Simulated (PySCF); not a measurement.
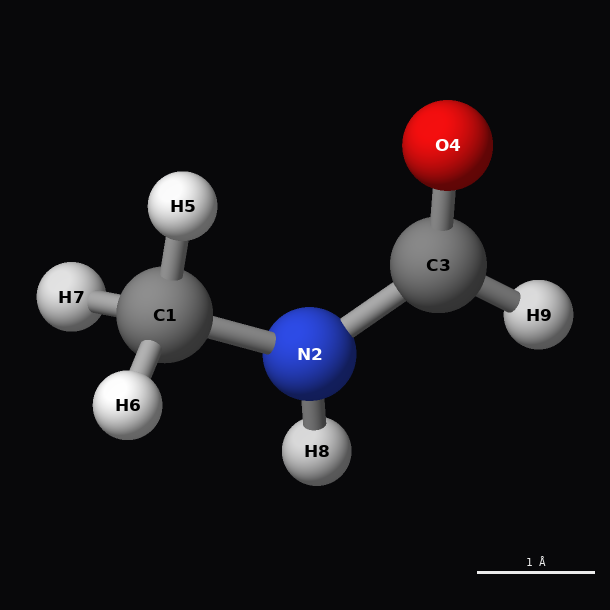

Numbered structure. The computed structure is the end point of a PBE0-D3(BJ)/def2-SVP optimisation. No frequency run is at hand to confirm it as a minimum.

Which atoms are bonded, and how long are the bonds?

```json
{"bond": "C1–N2", "length (Å)": "1.439", "order": "single"}
{"bond": "C1–H5", "length (Å)": "1.098", "order": "single"}
{"bond": "C1–H6", "length (Å)": "1.102", "order": "single"}
{"bond": "C1–H7", "length (Å)": "1.102", "order": "single"}
{"bond": "N2–C3", "length (Å)": "1.356", "order": "single"}
{"bond": "N2–H8", "length (Å)": "1.011", "order": "single"}
{"bond": "C3–O4", "length (Å)": "1.209", "order": "double"}
{"bond": "C3–H9", "length (Å)": "1.117", "order": "single"}
```

Time and hardware: the PBE0-D3(BJ)/def2-SVP geometry optimisation behind this (9 atoms in its input) took 27 s of wall time on one thread (processor not recorded).
